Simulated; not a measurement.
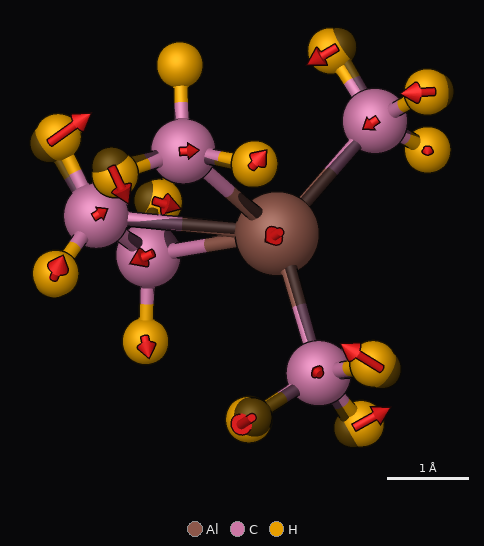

This is a constrained relaxation of C$_{5}$H$_{13}$Al. The starting structure is drawn faded, the final one solid; red arrows show the displacements, magnified 5 times. The two geometries are superimposed by the best rigid fit.

The picture is a ball-and-stick view, seen from a free direction.

The reaction that was planned forms Al1–C5, C2–C6 and breaks Al1–C2 (atoms numbered from 1 in input order).

Computed with an electronic-structure code, RKS PBE0-D4/def2-SVP. Set-up: held fixed: the distance between atoms 1 (Al) and 5 (C), the distance between atoms 2 (C) and 6 (C), the distance between atoms 1 (Al) and 2 (C), counting from 1; force threshold 0.04 eV/Å; at most 150 steps.

What happened in the run?

After 4 accepted moves (5 points after the start) the energy has fallen by 2.96 kcal/mol. Largest force component left free by the constraints: 0.7 eV/Å at the start, 0.036 eV/Å at the end. The line search rejected the trial step at point 3 of the run, counted from 0. The atom that moves furthest after the best rigid fit is an H atom (0.14 Å). Largest moves by element: H 0.14 Å, C 0.07 Å, Al 0.07 Å. Near-neighbour distances that change, for instance: Al–C 2.355 → 2.276 Å, Al–C 1.989 → 1.967 Å, C–H 1.080 → 1.093 Å, C–H 1.094 → 1.103 Å. Among the angles between lasting bonds that change: Al–C–H 141.0° → 133.7°, Al–C–H 116.1° → 109.3°, Al–C–H 78.1° → 83.5°.

Timing: the PBE0-D4/def2-SVP run behind this (19 atoms in its input) needed 9 s on one NVIDIA H100 GPU, with 4 threads of AMD EPYC 7R13. Command: `dft run in.yaml --threads 4 --pin off --events-out ev --progress --plain --max-ram 46080MiB --backend cuda --devices 0, --max-vram 37GiB`. The host and GPU were shared, so the time is rough. The program was a development build.
